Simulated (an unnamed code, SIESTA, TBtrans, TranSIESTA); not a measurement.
# Green-function transport: two Cu(100) faces with their outer planes 4.4 Å apart, part 2 of 4

A study of how the conductance of two Cu(100) faces with their outer planes 4.4 Å apart changes with the level of theory. The current runs along the third cell vector; the first and last atoms are layers of the leads.

SIESTA 5.4.2, TranSIESTA 5.4.2, TBtrans 5.4.2 and the unnamed code; PBE, numerical atomic orbitals (DZP), PseudoDojo norm-conserving files converted to PSML; other levels are named step by step (the session's first sound run).

So far. Step 2 (The electrode): SIESTA lists orbital radii in bohr. The longest on the lead's atoms, 6.29 bohr, is 3.33 Å, so two such orbitals overlap up to 6.66 Å; the nearest atoms of layers two apart are 9.28 Å apart. The projectors of the pseudopotentials let the Hamiltonian reach a little farther than the overlap. Step 3 (Self-consistent junction, 0 V, case PBE, DZP): The open region is not held to a fixed charge; it ends 0.0015 electron under neutrality, which is small.

In doubt: a PseudoDojo file used here is known to give poor structures and forces (steps 4, 6), which bears on pressures, cells, forces and phonons.

### 4. Transmission at zero bias, case PBE, DZP

This step: PBE, numerical atomic orbitals (DZP), PseudoDojo norm-conserving files converted to PSML; open system by non-equilibrium Green functions (TBtrans 5.4.2).

T(E) comes from the Green function of the saved Hamiltonian with both leads attached, energy by energy.

File TBT.fdf:

```
TS.Voltage 0 eV
%block TBT.k
  20 0 0 0.0
  0 20 0 0.0
  0 0 1 0.0
%endblock TBT.k
%block TBT.Contour.line
  from -1.02 eV to 1.02 eV
  delta 0.04 eV
  method mid-rule
%endblock TBT.Contour.line
TBT.T.Bulk true
TBT.DOS.Gf true
TBT.T.Eig 0
TBT.Elecs.Eta 0.0001 eV
%include DEV.fdf
```

Run with:

```bash
OMP_NUM_THREADS=1 mpirun -n 4 tbtrans TBT.fdf > dzp.tbt0.out
```

Numbers of over 12 decimals in the logs are rounded to 6 here.

The program printed:

```text
[set-up: chosen lines alone; mixer, timer, moment and ruler lines and repeats of a warning are left out throughout]
                           *  WELCOME TO TBtrans  *
reinit: Reading from file TBT.fdf
reinit: System Label: DEV
tbt: Number of transport k-points = 202
tbt: Electronic temperature (reference)             =  300.0000 K
tbt: No applied bias
tbt:           >> Electrodes <<
tbt: >> Left
tbt:   Chemical shift                               =    0.000000 eV
tbt:   Electronic temperature                       =  300.000000 K
tbt:   Electrode self-energy imaginary Eta          =  0.1000E-03 eV
tbt: >> Right
tbt:   Chemical shift                               =    0.000000 eV
tbt:   Electronic temperature                       =  300.000000 K
tbt:   Electrode self-energy imaginary Eta          =  0.1000E-03 eV
ts:              >> TBtrans contour <<
 Left principal cell is perfect!
 Right principal cell is perfect!
Region (4): [A]-device
  [ 5 -- 8 ]
  [ 1 -- 4 ]
  [ 5 -- 6 ]
  [ 9 -- 12 ]
  [ 7 -- 8 ]
Region (3): [TRI] device region
tbt: Estimated file size of DEV.TBT.nc: 9.088 MB
[...]
Currents (ensure entire Fermi function window):
Left -> Right, V [V] / I [A]:  0.00000     V /  0.00000     A
Left -> Right, V [V] / P [W]:  0.00000     V /  0.00000     W
```

This step gave:

```yaml
transmission_at_the_fermi_level: 0.1387
open_channels_of_the_lead: 0.8922
conductance: 0.1387 G₀
conductance_per_area: 1.62e14 S/m²
thermopower: -4.150 μV/K
```

One spin. The transmission by energy, zero at the Fermi level:

```tsv
energy (eV)	transmission
-1.000	0.0837
-0.920	0.0859
-0.800	0.0898
-0.720	0.0931
-0.600	0.0990
-0.520	0.103
-0.400	0.111
-0.320	0.116
-0.200	0.124
-0.120	0.130
0.000	0.139
0.120	0.148
0.200	0.155
0.320	0.166
0.400	0.173
0.480	0.181
0.600	0.192
0.720	0.201
0.800	0.207
0.880	0.215
1.000	0.226
```

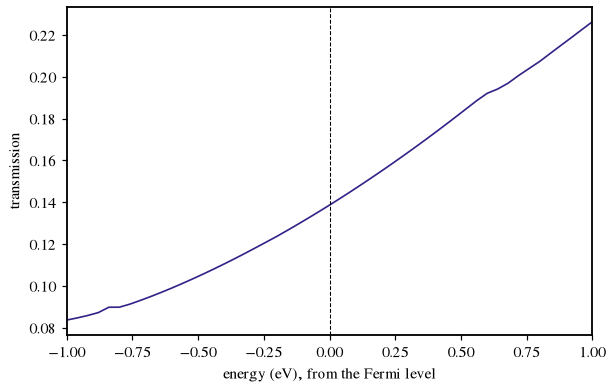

Transmission against energy.

At the mean Fermi level; k in fractions of b1, b2. Transmission by k, the first 40 of 202 rows:

```tsv
k1	k2	weight	t
-0.45	0	0.005	0.04867
-0.4	0	0.005	0.0716
-0.35	0	0.005	0.1098
-0.3	0	0.005	0.1675
-0.25	0	0.005	0.2493
-0.2	0	0.005	0.3595
-0.15	0	0.005	0.5017
-0.1	0	0.005	0.6677
-0.05	0	0.005	0.8129
0	0	0.0025	0.8698
0.5	0	0.0025	2.79e-11
-0.45	0.05	0.005	0.04291
-0.4	0.05	0.005	0.06748
-0.35	0.05	0.005	0.1047
-0.3	0.05	0.005	0.1597
-0.25	0.05	0.005	0.2369
-0.2	0.05	0.005	0.3404
-0.15	0.05	0.005	0.4729
-0.1	0.05	0.005	0.6259
-0.05	0.05	0.005	0.7595
0	0.05	0.005	0.8129
0.05	0.05	0.005	0.7595
0.1	0.05	0.005	0.6259
0.15	0.05	0.005	0.4729
0.2	0.05	0.005	0.3404
0.25	0.05	0.005	0.2369
0.3	0.05	0.005	0.1597
0.35	0.05	0.005	0.1047
0.4	0.05	0.005	0.06748
0.45	0.05	0.005	0.04291
0.5	0.05	0.005	1.84e-10
-0.45	0.1	0.005	0.02985
-0.4	0.1	0.005	0.05671
-0.35	0.1	0.005	0.09093
-0.3	0.1	0.005	0.1392
-0.25	0.1	0.005	0.2048
-0.2	0.1	0.005	0.2913
-0.15	0.1	0.005	0.4001
-0.1	0.1	0.005	0.5219
-0.05	0.1	0.005	0.6259
```

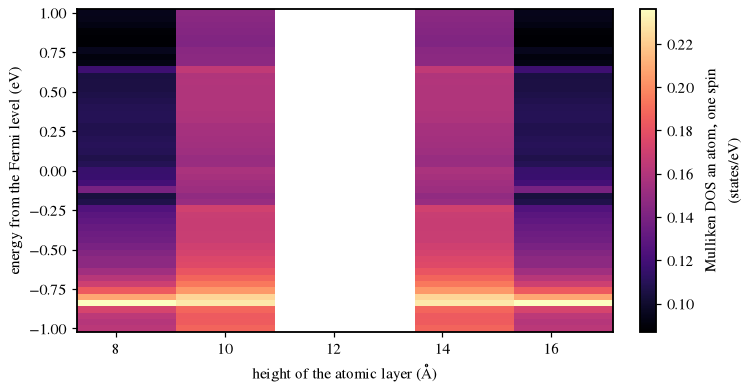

Mulliken DOS an atom, one spin over height of the atomic layer and energy from the Fermi level.

One spin. The open channels of the lead by energy, zero at the Fermi level:

```tsv
energy (eV)	open channels of the lead
-1.000	0.772
-0.920	0.782
-0.800	0.772
-0.720	0.792
-0.600	0.832
-0.520	0.852
-0.400	0.882
-0.320	0.882
-0.200	0.852
-0.120	0.892
0.000	0.892
0.120	0.912
0.200	0.912
0.320	0.952
0.400	0.952
0.480	0.952
0.600	0.972
0.720	0.922
0.800	0.902
0.880	0.932
1.000	0.952
```

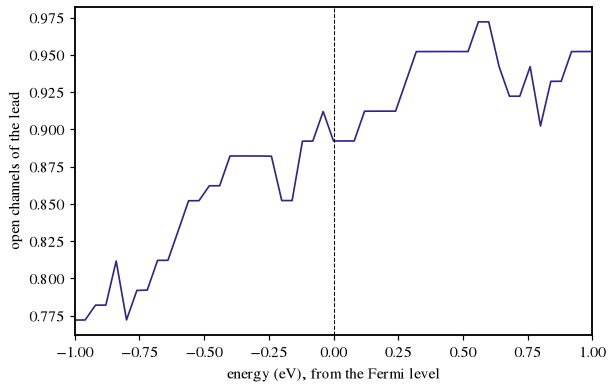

Open channels of the lead against energy.

The density of states, device has structure finer than the step of the table below, so its rows give means over 0.2 eV, whole bins alone (the curve runs from -1 to 1 eV). Peaks (eV: height): -0.84: 0.929, -0.12: 0.583.

One spin; device region. Density of states, device against energy, zero at the Fermi level; means over each step:

```tsv
energy (eV)	density of states, device (states/eV)
-0.8	0.800
-0.6	0.658
-0.4	0.607
-0.2	0.556
0.0	0.537
0.2	0.527
0.4	0.534
0.6	0.527
0.8	0.468
```

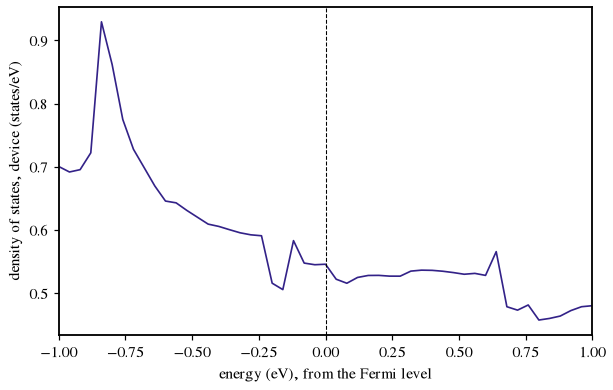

Density of states, device against energy.

The conductance is 0.139 G0. The thermopower is negative, since T(E) rises through the Fermi level. By hand: With G0 = 2e²/h = 77.48 µS, G = 0.139 × 77.48 µS = 10.7 µS, a resistance of 93.1 kΩ a cell. Mott's formula S = −(π²k²T/3e) d ln T/dE has the factor 7.33 µV/K × eV at 300 K; T(−0.05 eV) = 0.1348 and T(+0.05 eV) = 0.1426 give a slope of 0.566 per eV and S ≈ -4.15 µV/K, against -4.15 from the full integral. Per area that is a resistance of 0.00616 Ω µm², or 5.21 fΩ m² once the contact resistance of the lead's 0.8969 channels (thermal mean) is taken off.

### 5. The same cell by plane waves

This step: PBE, plane waves with PAW; transmission by layers (unnamed code).

Plane waves have no basis tied to the atoms, so this run checks the orbital bases from outside. It uses PAW potentials and a periodic cell whose end atoms stand for the leads. Level: PBE, plane waves with PAW; transmission by layers.

File input.yaml:

```yaml
crystal:
  lattice:
    - [2.5738686835, 0.0, 0.0]
    - [0.0, 2.5738686835, 0.0]
    - [0.0, 0.0, 24.42]
  atoms:
    - { symbol: Cu, position: [0.0, 0.0, 0.0372645373] }
    - { symbol: Cu, position: [0.5, 0.5, 0.1117936118] }
    - { symbol: Cu, position: [0.0, 0.0, 0.1863226863] }
    - { symbol: Cu, position: [0.5, 0.5, 0.2608517609] }
    - { symbol: Cu, position: [0.0, 0.0, 0.3353808354] }
    - { symbol: Cu, position: [0.5, 0.5, 0.4099099099] }
    - { symbol: Cu, position: [0.0, 0.0, 0.5900900901] }
    - { symbol: Cu, position: [0.5, 0.5, 0.6646191646] }
    - { symbol: Cu, position: [0.0, 0.0, 0.7391482391] }
    - { symbol: Cu, position: [0.5, 0.5, 0.8136773137] }
    - { symbol: Cu, position: [0.0, 0.0, 0.8882063882] }
    - { symbol: Cu, position: [0.5, 0.5, 0.9627354627] }
kpoints:
  mp_grid: { grid: [10, 10, 1] }
hamiltonian:
  xc: pbe
scf:
  occupations: { method: fermi_dirac, width: 0.05 }
output:
  transmission: { leads: [[0, 2]], e_range: [-1.0, 1.0], de: 0.04, kmesh: [20, 20] }
  write_potential: true
  write_density: true
  volumetric_format: npy
```

Run with:

```bash
dft run input.yaml --threads 4 --pin off --max-ram 7168MiB --backend cpu --events-out ev --progress --plain --runs-dir out
```

The program printed:

```text
Engine: dft, aarch64-unknown-linux-gnu
Pseudopotentials: kind: paw
Pseudopotential: Cu, paw, valence charge 19, recommended cutoff 420 eV (normal), Cu.paw
Functional definition: PBE
  parameter kappa = 0.804
  parameter beta = 0.066725
  exchange = pbe_x(kappa = kappa, mu = beta*pi^2/3)
  correlation = pbe_c(beta = beta)
Crystal: 12 atoms, lattice volume = 161.778 Å³
Basis set: ecut = 420 eV, 3181 PW (Γ)
Bands: 137, of which v1, the nominal top of the filled ones, is band 114 counted from 1 (113 counted from 0)
Symmetry: 16 space group operations
Space group: P4/nmm (ITA 129), of the structure as read, at distance tolerance 5.4e-5 Å
k-points: 21 of 100
Non-local potential: Cu, projectors of the file, l = 0: 3, l = 1: 2, l = 2: 3, l = 3: 1
PAW form: soft (Blöchl's): semilocal exchange-correlation on the pseudo side does not see the compensation charge
PAW one-centre angular grid: Cu, 590 points (default); XC on 64 Gauss nodes
Initial density: superposition of atomic densities (neutral atoms: chi_scale 0, normalization atom), corrected by the library's trained network
Initial wavefunctions: pseudopotential atomic-orbital guess
Functional: x = pbe(κ = 0.804, μ = 0.219515), c = pbe(β = 0.066725)
SCF iter   1: F=—  HF=-79500.856856 eV  |F-HF|=—  |Δ(HF+E_count)|=         —  Δρ=2.60e-3  dr2=9.89e-2  ethr=1.77e-3  ⟨swp⟩=5.0  Hψ=9255  notcnv=0  defer=129
preconditioner: auto → LDOS  [metal: Δε(μ)=0.017 eV  Ē_g=9.653 eV  σ=0.050 eV  W_gap=0.09  n_scr=74 (ndim 8)  ℏωp=33.5 eV  f_vac=0.092  D(μ)=4.62/eV (n_scr^D=16)  β→1.0]
SCF iter   2: F=—  HF=-79500.854702 eV  |F-HF|=—  |Δ(HF+E_count)|=   2.15e-3  Δρ=2.50e-3  dr2=1.11e-2  ethr=4.34e-5  ⟨swp⟩=2.1  Hψ=4209  notcnv=0  defer=267
SCF iter   3: F=—  HF=-79500.853343 eV  |F-HF|=—  |Δ(HF+E_count)|=   1.36e-3  Δρ=1.65e-3  dr2=2.64e-3  ethr=4.86e-6  ⟨swp⟩=2.0  Hψ=4214  notcnv=0  defer=267
SCF iter   4: F=—  HF=-79500.852884 eV  |F-HF|=—  |Δ(HF+E_count)|=   4.58e-4  Δρ=5.94e-4  dr2=5.56e-4  ethr=1.16e-6  ⟨swp⟩=2.0  Hψ=4795  notcnv=0  defer=267
SCF iter   5: F=—  HF=-79500.852811 eV  |F-HF|=—  |Δ(HF+E_count)|=   7.30e-5  Δρ=1.64e-4  dr2=6.96e-5  ethr=2.44e-7  ⟨swp⟩=2.0  Hψ=3758  notcnv=0  defer=267
SCF iter   6: F=—  HF=-79500.852828 eV  |F-HF|=—  |Δ(HF+E_count)|=   1.63e-5  Δρ=1.16e-4  dr2=1.32e-5  ethr=3.05e-8  ⟨swp⟩=2.0  Hψ=4055  notcnv=0  defer=267
SCF iter   7: F=—  HF=-79500.852826 eV  |F-HF|=—  |Δ(HF+E_count)|=   1.92e-6  Δρ=2.30e-5  dr2=8.10e-7  ethr=5.80e-9  ⟨swp⟩=2.0  Hψ=3957  notcnv=0  defer=267
SCF iter   8: F=—  HF=-79500.852826 eV  |F-HF|=—  |Δ(HF+E_count)|=   8.59e-8  Δρ=1.49e-5  dr2=3.22e-7  ethr=3.55e-10  ⟨swp⟩=2.0  Hψ=4002  notcnv=0  defer=267
SCF iter   9: F=-79500.852826 eV  HF=-79500.852826 eV  |F-HF|=4.69e-8  |Δ(HF+E_count)|=   6.59e-9  Δρ=4.98e-6  dr2=6.16e-8  ethr=4.39e-11  ⟨swp⟩=7.4  Hψ=10789  notcnv=0
SCF 1 converged in 9 iterations: F = -79500.852826 eV  dr2 = 6.16e-8
  greatest PAW one-centre occupation: 1.000 electrons in one spin orbital (limit 2), on the Cu atom at site 6 (counted from 0), in its partial waves of l = 0
transmission: 206 of 2046 steps passed
transmission: 411 of 2046 steps passed
[...]
transmission: 2046 of 2046 steps passed
SCF converged after 9 iterations
Free energy (F): -79500.852826 eV
Harris-Foulkes:  -79500.852826 eV  (|F-HF|=4.69e-8)
Internal energy: -79500.814386 eV  (E = F + TS)
E sigma→0 (E₀):  -79500.833606 eV
Entropy (-TS):   -0.038439 eV (-3.203 meV/atom)
Fermi energy:    14.110038 eV
--- Per-component energies (eV) ---
  E_band       = -4879.555278
  E_kinetic    = 3594.517550
  E_local      = -82898.362100  (includes V_loc(G=0)·N_el)
  E_nonlocal   = 4688.380322
  E_hartree    = 38278.366453
  E_xc         = -1069.487187
  E_vxc        = -1379.713812  (∫ρ·V_xc dr)
  E_paw        = -19964.745458  (= ΣΔE_a)
  E_vpaw       = -5441.144096  (= ΣTr[D̂ρ^β])
  E_aug_tail   = 0.003026  (compensation charges beyond the density's cutoff)
  E_ewald      = -22129.486992
  E_smearing   = -0.038439  (= −TS)
  E_closure    = 0.000000  (closes the sum)
  Σ components = -79500.852826   (vs F -79500.852826, Δ=0.00e0)
--- Band table (eV; the first three rows and the last of 21) ---
  k-point 0: bands = [... 110 lower, 12.5938, 12.6793, 12.6793, 12.6922, 12.6922, 12.7175, 12.7175, 13.4748, ... 19 higher]
  k-point 1: bands = [... 110 lower, 12.6200, 12.6201, 12.6506, 12.6529, 12.7085, 12.7147, 12.9208, 14.0106, ... 19 higher]
  k-point 2: bands = [... 110 lower, 12.5900, 12.6196, 12.6262, 12.6856, 12.6875, 13.1787, 13.6674, 14.9364, ... 19 higher]
  k-point 20: bands = [... 110 lower, 16.2751, 16.2751, 16.9384, 16.9384, 17.7748, 17.7748, 18.6546, 18.6546, ... 19 higher]
--- Transmission ---
  basis      : 61 plane waves across, 31 finite elements along
  points     : 66, standing for a mesh of 20 x 20
  energies   : 51 from -1.000000 to 1.000000 eV about the Fermi level, 0.040000 eV apart; the leads are filled to 0.000000 eV, and channels, transmission and decay are at 0.000000 eV
  crystal 0  : Cu2, at the sites [0, 2], period 3.6400 Å, over 21.84 Å; its Hamiltonian steps by up to 13.8 meV
    offset         : up to 0.0000 Å between an atom of the period and one for which it stands
    channels       : 8.925000e-1 a spin
    conductance    : none, the energies end too early or step too widely for 300 K: set another output.transmission.e_range or a lower de, or, where they end at an eighth of basis.ecutwfc, a higher one
    slowest decay  : 0.1397 /Å at (0.4500, 0.4000)
  junction   : crystal 0 to crystal 0, 0.70 to 21.48 Å
    transmission   : 1.156835e-1 a spin
    conductance    : none, the energies end too early or step too widely for 300 K: set another output.transmission.e_range or a lower de, or, where they end at an eighth of basis.ecutwfc, a higher one
```

It took 52 s on 4 threads; peak memory 0.85 GiB; 3.3 min of CPU time.

This step gave:

```
free energy                     : -79500.8528 eV
transmission at the Fermi level : 0.1157
```

One spin. Transmission against energy, zero at the Fermi level:

```tsv
energy (eV)	transmission
-1.000	0.0716
-0.920	0.0727
-0.800	0.0771
-0.720	0.0779
-0.600	0.0829
-0.520	0.0861
-0.400	0.0919
-0.320	0.0956
-0.200	0.103
-0.120	0.108
0.000	0.116
0.120	0.124
0.200	0.130
0.320	0.140
0.400	0.146
0.480	0.153
0.600	0.162
0.720	0.172
0.800	0.179
0.880	0.186
1.000	0.197
```

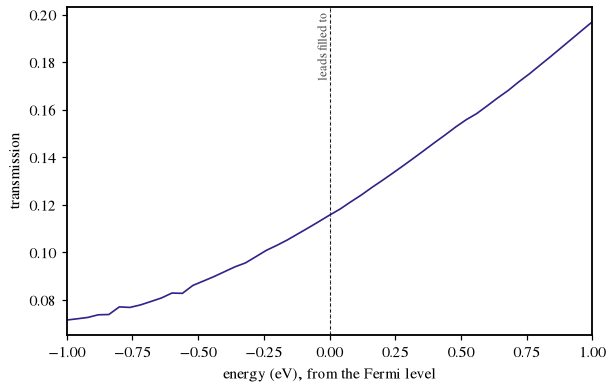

Transmission against energy.

One spin. Table of open channels of the lead by energy, zero at the Fermi level:

```tsv
energy (eV)	open channels of the lead
-1.000	0.772
-0.880	0.782
-0.760	0.772
-0.640	0.812
-0.520	0.863
-0.400	0.882
-0.280	0.882
-0.160	0.892
-0.040	0.912
0.000	0.892
0.040	0.892
0.160	0.912
0.280	0.953
0.400	0.953
0.520	0.973
0.640	0.922
0.760	0.943
0.880	0.953
1.000	0.953
```

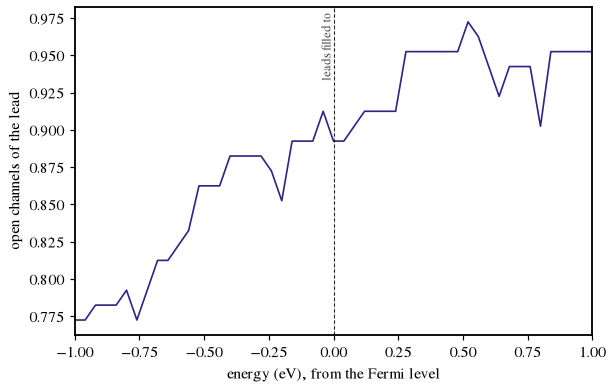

Open channels of the lead against energy.

The transmission at the Fermi level is 0.116.

At the Fermi level the transmission is 0.116.

### 6. Self-consistent junction, 0 V, case basis SZ

This step: PBE, numerical atomic orbitals (SZ), PseudoDojo norm-conserving files converted to PSML; open system by non-equilibrium Green functions (TranSIESTA 5.4.2).

Changed here: basis SZ. A smaller basis is cheaper as a rule and a larger one more complete; the conductance shows what that is worth. The electrode was run again at this level first.

File DEV.fdf:

```
SystemLabel DEV
NumberOfAtoms 12
NumberOfSpecies 1
%block ChemicalSpeciesLabel
  1 29 Cu
%endblock ChemicalSpeciesLabel
LatticeConstant 1.0 Ang
%block LatticeVectors
  2.573869 0.000000 0.000000
  0.000000 2.573869 0.000000
  0.000000 0.000000 24.420000
%endblock LatticeVectors
AtomicCoordinatesFormat Ang
%block AtomicCoordinatesAndAtomicSpecies
  0.000000 0.000000 0.910000 1
  1.286934 1.286934 2.730000 1
  0.000000 0.000000 4.550000 1
  1.286934 1.286934 6.370000 1
  0.000000 0.000000 8.190000 1
  1.286934 1.286934 10.010000 1
  0.000000 0.000000 14.410000 1
  1.286934 1.286934 16.230000 1
  0.000000 0.000000 18.050000 1
  1.286934 1.286934 19.870000 1
  0.000000 0.000000 21.690000 1
  1.286934 1.286934 23.510000 1
%endblock AtomicCoordinatesAndAtomicSpecies
XC.Functional GGA
XC.Authors PBE
PAO.BasisSize SZ
PAO.EnergyShift 0.01 Ry
PAO.SplitNorm 0.15
Mesh.Cutoff 300 Ry
ElectronicTemperature 300 K
Spin non-polarized
MaxSCFIterations 200
SCF.MustConverge true
SCF.DM.Tolerance 0.002
SCF.H.Tolerance 0.03 eV
TS.SCF.DM.Tolerance 0.0001
TS.SCF.H.Tolerance 2.205e-04 Ry
SCF.Mixer.Method Pulay
SCF.Mixer.Weight 0.05
SCF.Mixer.History 10
WriteMullikenPop 1
%block kgrid.MonkhorstPack
  10 0 0 0.0
  0 10 0 0.0
  0 0 2 0.0
%endblock kgrid.MonkhorstPack
%block TS.Elecs
  Left
  Right
%endblock TS.Elecs
%block TS.Elec.Left
  HS ELEC.TSHS
  DM-init bulk
  chemical-potential Left
  semi-inf-direction -A3
  electrode-position 1
  bulk true
  Eta 0.0001 eV
  Out-of-core true
  tbt.Out-of-core false
%endblock TS.Elec.Left
%block TS.Elec.Right
  HS ELEC.TSHS
  DM-init bulk
  chemical-potential Right
  semi-inf-direction +A3
  electrode-position end -1
  bulk true
  Eta 0.0001 eV
  Out-of-core true
  tbt.Out-of-core false
%endblock TS.Elec.Right
%block TS.ChemPots
  Left
  Right
%endblock TS.ChemPots
%block TS.ChemPot.Left
  mu V/2
  contour.eq
    begin
      C-Left
      T-Left
    end
%endblock TS.ChemPot.Left
%block TS.Contour.C-Left
  part circle
  from -130.0 eV + V/2 to -10 kT + V/2
  points 40
  method g-legendre
%endblock TS.Contour.C-Left
%block TS.Contour.T-Left
  part tail
  from prev to inf
  points 10
  method g-fermi
%endblock TS.Contour.T-Left
%block TS.ChemPot.Right
  mu -V/2
  contour.eq
    begin
      C-Right
      T-Right
    end
%endblock TS.ChemPot.Right
%block TS.Contour.C-Right
  part circle
  from -130.0 eV - V/2 to -10 kT - V/2
  points 40
  method g-legendre
%endblock TS.Contour.C-Right
%block TS.Contour.T-Right
  part tail
  from prev to inf
  points 10
  method g-fermi
%endblock TS.Contour.T-Right
TS.Elecs.Neglect.Principal true
TS.Contours.Eq.Pole 2.5 eV
%block TS.Contours.nEq
  neq
%endblock TS.Contours.nEq
%block TS.Contour.nEq.neq
  part line
  from -|V|/2 - 5 kT to |V|/2 + 5 kT
  delta 0.02 eV
  method mid-rule
%endblock TS.Contour.nEq.neq
Diag.ParallelOverK true
SaveElectrostaticPotential true
DM.UseSaveDM true
SolutionMethod transiesta
TS.Voltage 0 eV
TS.SCF.dQ.Converge false
TS.Contours.nEq.Eta 0.005 eV
```

Run with:

```bash
OMP_NUM_THREADS=1 mpirun -n 4 siesta DEV.fdf > sz.scf0.out
```

The program printed:

```text
[...]
initatomlists: Number of atoms, orbitals, and projectors:     12   120   216
siesta: k-grid: Number of k-points = 116
ts: Voltage                                         =    0.0000 Volts
Attempting to read DM, EDM from TSDE file... Failed...
Attempting to read DM from file... Failed...
InitMesh: MESH = 30 x 30 x 256 = 230400
[...]
iscf     Eharris(eV)        E_KS(eV)     FreeEng(eV)     dDmax    Ef(eV) dHmax(eV)
[...]
ts-scf:    6   -73875.699977   -73875.695323   -73875.695323  0.002551  4.711342  0.158619
[...]
ts-scf:    8   -73875.692351   -73875.692402   -73875.692402  0.000057  4.711342  0.007786
ts-q:    75.933    75.972     0.053    75.972     0.053  0.119E-01
ts-scf:    9   -73875.693592   -73875.692977   -73875.692977  0.000098  4.711342  0.001922
[...]
SCF Convergence by DM+H criterion
max |DM_out - DM_in|         :     0.0000981832
max |H_out - H_in|      (eV) :     0.0019224347
     Q(TS) - Q(dev)          :     0.0118679869
SCF cycle converged after 9 iterations
Total charge                  [Q]  :    228.01187
Excess charge                [dQ]  :  1.18680E-02
siesta:         Total =  -61835.446744
siesta:         Fermi =       4.711342
Job completed
```

The potential energy less E_F, planar mean oscillates, so the rows of the table below give means over windows of 1.81 Å about each position, cut where the curve ends. Its maxima inside the range that stand out by 2 % of the span (Å: eV): 1.8: -8.25, 3.6: -8.19, 5.4: -8.08, 7.2: -7.99, 9.2: -7.78, 12.2: -2.55, 15.3: -7.78, 17.2: -7.99, 19.0: -8.08, 20.8: -8.19, 22.6: -8.25. Its minima: 1.0: -26.4, 2.8: -26.5, 4.6: -26.4, 6.4: -26.3, 8.2: -26.4, 10.0: -25.5, 14.4: -25.5, 16.2: -26.4, 18.0: -26.3, 19.8: -26.4, 21.7: -26.5, 23.5: -26.4.

Electrostatic, planar mean. Table of potential energy less E_F, planar mean by z; means over each step:

```tsv
z (Å)	potential energy less E_F, planar mean (eV)
0.91	-15.8
2.71	-15.8
4.52	-15.7
6.33	-15.5
8.14	-15.5
9.95	-14.5
11.76	-2.95
13.57	-9.37
15.38	-15.2
17.20	-15.4
19.00	-15.5
20.81	-15.6
22.62	-15.7
```

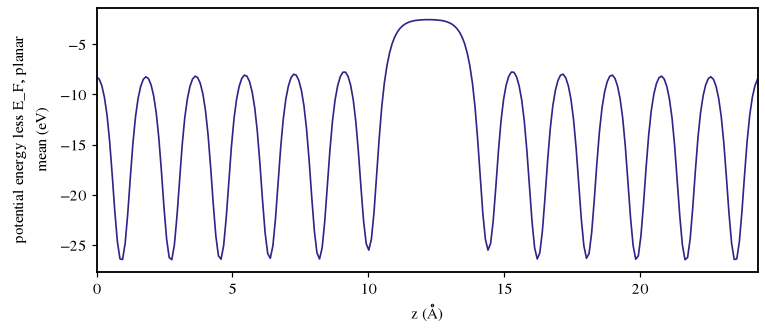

Potential energy less E_F, planar mean, plotted against z.

The open region is not held to a fixed charge; it ends 0.012 electron over neutrality, which is small.

[end of part 2 of 4]

[Logs are printed without paths, hosts, clocks, repeated set-up lines and the standing remarks that a program may print on its own settings, such as how far it seeks lower states.]

[Hosts, paths, dates, database ids (printed as entryN), source tags and the programs' standing remarks are cut or masked in the printed files.]

[The hand estimate by Mott's formula is printed only where it lies within 25 % of the full integral.]
